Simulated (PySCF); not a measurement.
## Electronic structure of C4H8F3NSi2 (SMILES C#CC[SiH2]N[SiH2]C(F)(F)F) in real space

```csv
atom,x (Å),y (Å),z (Å)
C,4.2729,0.5132,0.5819
C,3.2561,-0.1152,0.5204
C,2.0288,-0.8663,0.4429
Si,0.5917,0.2057,-0.2167
N,-0.7618,-0.9258,-0.2655
Si,-2.3987,-0.7467,-0.7329
C,-2.6303,1.1647,-0.9081
F,-2.4632,1.8311,0.2524
F,-3.8663,1.4893,-1.3418
F,-1.7756,1.7341,-1.7847
H,5.1683,1.0557,0.6394
H,1.7929,-1.2485,1.4393
H,2.1917,-1.7289,-0.2085
H,0.8786,0.6759,-1.5713
H,0.2741,1.2847,0.7150
H,-0.5134,-1.8753,-0.0350
H,-3.3315,-1.1551,0.3143
H,-2.7231,-1.2861,-2.0527
```

Geometry: GFN2-xTB.

These are results of PBE0/pcSseg-1, SCF density, gas phase, non-relativistic (PySCF), not measurements.

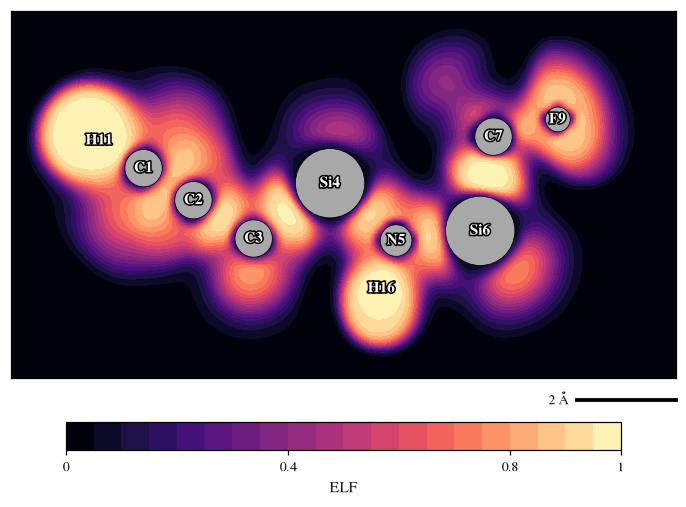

Figure 1. ELF on the plane of atoms Si4, N5 and H16. Grey discs cover the atomic cores.

Q: What do the fields say about this system?

A: The section cuts through C, Si, N, F and H sites.
C–C (1.20 Å): the ELF peaks at about 0.85 between the atoms; a multiple bond.
C–F (1.35 Å): the ELF peaks at about 0.85 between the atoms, as expected for a shared but strongly polarised pair.
Si–N (1.71 Å): the ELF peaks at about 0.90 between the atoms, as expected for a polar covalent bond.
C–Si (1.91 Å): the ELF peaks at about 0.95 between the atoms, as expected for a covalent bond.
N–H (1.01 Å): the ELF climbs to about 1 towards the hydrogen, as it does in any bond to H: a covalent bond by its length.
The ELF also peaks beside F9, away from the bonds: lone-pair regions.

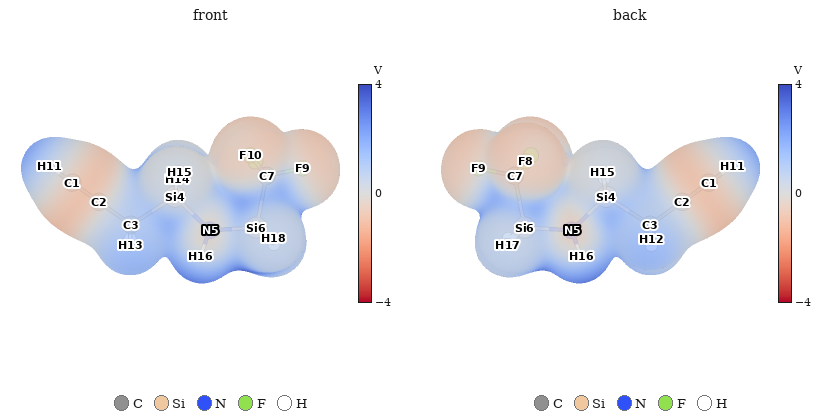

Figure 2. The electrostatic potential painted on the density surface at 0.004 e/bohr³, seen from the front and from behind; the colour scale runs from red (negative) to blue (positive).

Q: Which sites attract a positive test charge, and which a negative one?

A: A positive charge is drawn to the negative regions and a negative charge to the positive ones. The most negative region (about −0.9 V, or −21 kcal/mol for a unit charge) lies over C1 and C2, the most positive (about +3.0 V, or +69 kcal/mol for a unit charge) over Si6.

The PBE0/pcSseg-1 NMR shielding run behind this (18 atoms in its input) took 72 s of wall time on one thread of Arm Neoverse V1, with a peak memory of 1 GiB. The host was shared, so the time is rough.
